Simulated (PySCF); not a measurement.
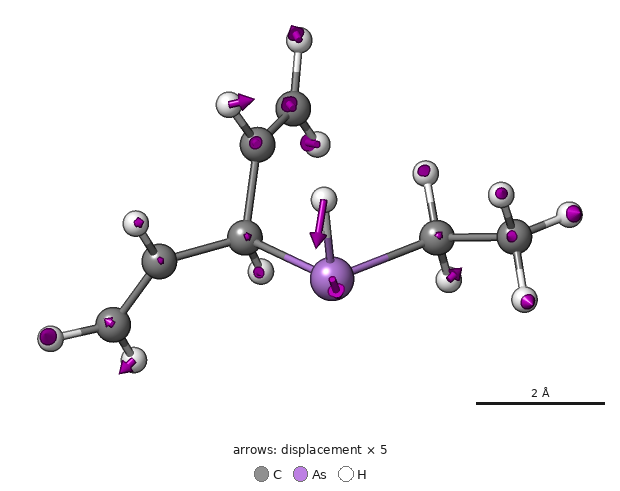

This is a relaxation of C7H13As. The starting structure is drawn; purple arrows show the displacements, 5 times their true length. The two geometries are superimposed by the best rigid fit.

The picture is a ball-and-stick view, seen at a tilt.

The start comes from GFN2-xTB. Its atoms were then displaced at random by about 0.01 Å.

Level of theory: PBE0-D3(BJ)/def2-SVP geometry optimisation, gas phase in PySCF. 

Describe the change and its energy.

The energy falls by 0.187 eV in 5 geometry steps. The atom that moves furthest after the best rigid fit is an H atom (0.16 Å). By element the largest moves are H 0.16 Å, As 0.11 Å, C 0.08 Å. Some distances before and after: C–H 1.067 → 1.102 Å, As–C 2.050 → 2.025 Å, C–C 1.320 → 1.336 Å, C–H 1.091 → 1.103 Å. Among the angles between lasting bonds that change: C–C–As 107.1° → 111.4°, H–C–H 110.8° → 107.4°, C–C–H 108.9° → 112.1°.

The PBE0-D3(BJ)/def2-SVP geometry optimisation behind this (21 atoms in its input) took 81 s of wall time on one thread of Intel Xeon 6975P-C, with a peak memory of 0.95 GiB. The host was shared with other jobs.
